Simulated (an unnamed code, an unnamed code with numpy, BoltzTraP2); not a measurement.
## KCuI2 (invented, alpha-NaFeO2 type): Seebeck coefficient, 900 K against p-type doping, fitted and tested on a withheld row

System: KCuI2 (invented, alpha-NaFeO2 type), 1 K, 1 Cu and 2 I in the cell, space group R-3m. Cell as run: a = 8.182, b = 8.182, c = 8.182 Å, angles 31.3, 31.3, 31.3°, 4 atoms. From the study “Carriers in KCuI2 (invented, alpha-NaFeO2 type)”.

Method: DFT PBE, scalar-relativistic, plane waves, PAW (unnamed code). Settings shared by all rows: cutoff 420 eV. Semilocal functionals usually give gaps that are too small, and light masses that are too light along with them. Spin–orbit coupling is left out, which can shift and split bands of the heavier elements. The structure was built on a prototype and is not known to exist; its stability against other structures was not tested.

Boltzmann transport in rigid bands with a constant relaxation time, without phonon drag. Mean of the diagonal.

Computed values, one withheld:

```tsv
p-type doping (cm⁻³)	Seebeck coefficient, 900 K (μV/K)
1.000e17	192.3
1.000e18	827.7
3.000e18	756.9
1.000e19	656.0
3.000e19	?
1.000e20	458.1
3.000e20	364.0
1.000e21	262.0
```

Q: Fit the rows given and predict the Seebeck coefficient, 900 K at p-type doping = 3.000e19 cm⁻³.

**Law.** For a non-degenerate semiconductor the Seebeck coefficient moves by (k/e) ln 10 = 198 μV/K for each decade of carriers, a straight line in log10 n. Only rows with |S| over 200 μV/K (a picked bound, near the onset of degeneracy) and past any maximum of |S| are used. In symbols, S = c0 + c1 log10 n, with Seebeck coefficient, 900 K in μV/K.

**Fit.** Least squares on 5 rows: the means are 19.7908 for log10 n and 499.4 for the value; the sums about the means are Sxx = 4.32823 and Sxy = -850.758. So c1 = Sxy/Sxx = -196.56 and c0 = 499.4 − c1 × 19.7908 = 4389.48.

```tsv
p-type doping (cm⁻³)	log10 n	computed	fit	computed − fit
3.000e18	18.477	756.9	757.64	-0.74
1.000e19	19	656.0	654.84	1.16
1.000e20	20	458.1	458.28	-0.18
3.000e20	20.477	364.0	364.52	-0.52
1.000e21	21	262.0	261.72	0.28
```

The slope is -197 μV/K a decade, 99 % of the non-degenerate 198.

**Prediction.** At p-type doping = 3.000e19 cm⁻³, log10 n = 19.477, so the law predicts 561.08 μV/K. The computed value is 561.6 μV/K, 0.52 above the prediction (0.1 % of it). The row lies between fitted rows, so this is an interpolation. The miss is smaller than the rms residual of the fit, 0.67.

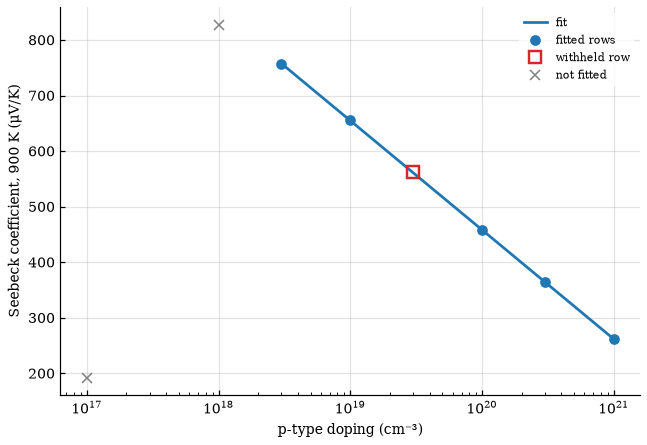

The rows, the fitted law and the withheld row.

Wall times in the study that this comes from, which may hold more runs than are used here (unnamed code, PBE, KCuI2, 4 atoms, cutoff 420 eV), all on 2 threads of Intel Xeon Platinum 8488C (Sapphire Rapids), shared host:

| run | k-mesh | dense mesh | runs | wall time |
| --- | --- | --- | --- | --- |
| SCF | 6×6×6 | – | 1 | 3 s |
| cell relaxation | 6×6×6 | – | 1 | 21 s |
| cell relaxation | 9×9×9 | – | 2 | 25 to 44 s each |
| SCF, dense-mesh levels and bands, from a saved state | 9×9×9 | 18×18×18 | 1 | 43 s |
| SCF and states at listed k-points, from a saved state | 9×9×9 | – | 1 | 20 s |

[Launcher and loader lines and one remark on files are left out of these logs.]

[Logs are printed without paths, hosts, clocks, repeated set-up lines and the standing remarks that a program may print on its own settings, such as how far it seeks lower states.]

[Hosts, paths, dates, database ids (printed as entryN), source tags and the programs' standing remarks are cut or masked in the printed files.]
